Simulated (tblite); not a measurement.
## Frequency calculation, with input and output: SiHCl$_{3}$

SiHCl$_{3}$ (trichlorosilane), SMILES Cl[SiH](Cl)Cl, computed with GFN2-xTB harmonic vibrations, gas phase (tblite 0.8.0).

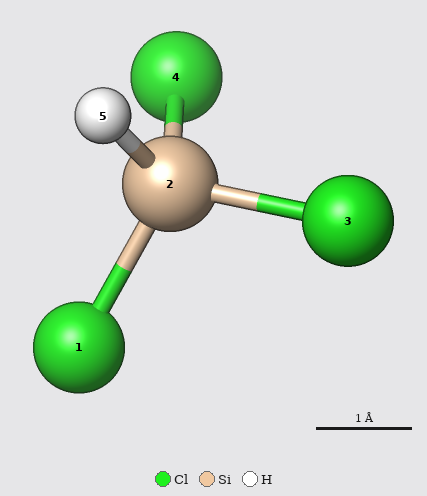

*The input geometry (ball-and-stick view, seen at a tilt; atoms are numbered from 1 in the order of the input).*

## Summary

```csv
quantity,value
outcome,converged
total energy,−435.9417 eV
zero-point energy,7.9590 kcal/mol
hardware,"1 CPU thread, shared host"
peak memory,0.19 GiB
```

## Input file
```
{"job": {"kind": "ir", "xc": "GFN2-xTB", "basis": "xTB"}, "charge": 0, "multiplicity": 1}
Cl    -0.933561     1.654402    -0.551463
Si     0.007751     0.002686     0.102197
Cl    -0.990881    -1.634191    -0.501698
Cl     1.877356    -0.038579    -0.635152
H      0.056580     0.021387     1.551746
```

The first line tells a small driver script what to run in tblite; the rest is the geometry in Å.

Launched with:
```bash
OMP_NUM_THREADS=1 python <driver script> task.json out
```

## Log
```
mode    cm-1     km/mol
  1     138.7      5.38
  2     139.6      5.45
  3     205.6     14.30
  4     441.2     17.63
  5     523.1     50.89
  6     524.0     52.58
  7     632.4    280.04
  8     635.9    276.71
  9    2326.7     99.14
ZPE 33.299  H(298)-E 50.690  G(298)-E -45.229 kJ/mol  S 321.71 J/(mol K)
```

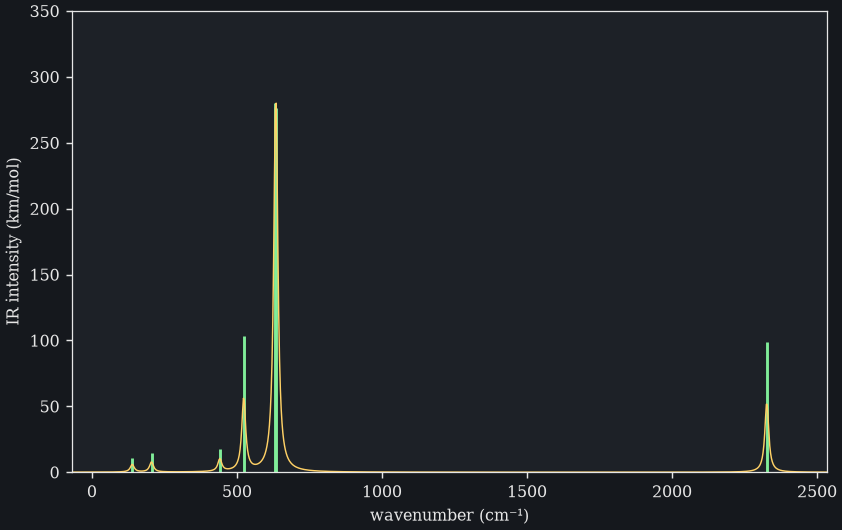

*Harmonic infrared spectrum, unscaled: sticks (degenerate modes added up, dark ones marked on the axis) with a Lorentzian envelope of 16 cm⁻¹ full width, scaled to the tallest stick.*

9 modes from 139 to 2327 cm⁻¹, none imaginary. The strongest line is at 632 cm⁻¹ (280 km/mol). All modes, in cm⁻¹ (km/mol): 139 (5.4), 140 (5.5), 206 (14.3), 441 (17.6), 523 (51), 524 (53), 632 (280), 636 (277), 2327 (99).

Cost: the GFN2-xTB harmonic vibrations run behind this (5 atoms in its input) took 0.15 s of wall time on one thread of Arm Neoverse V2. The machine was shared with other jobs, which can slow a run.
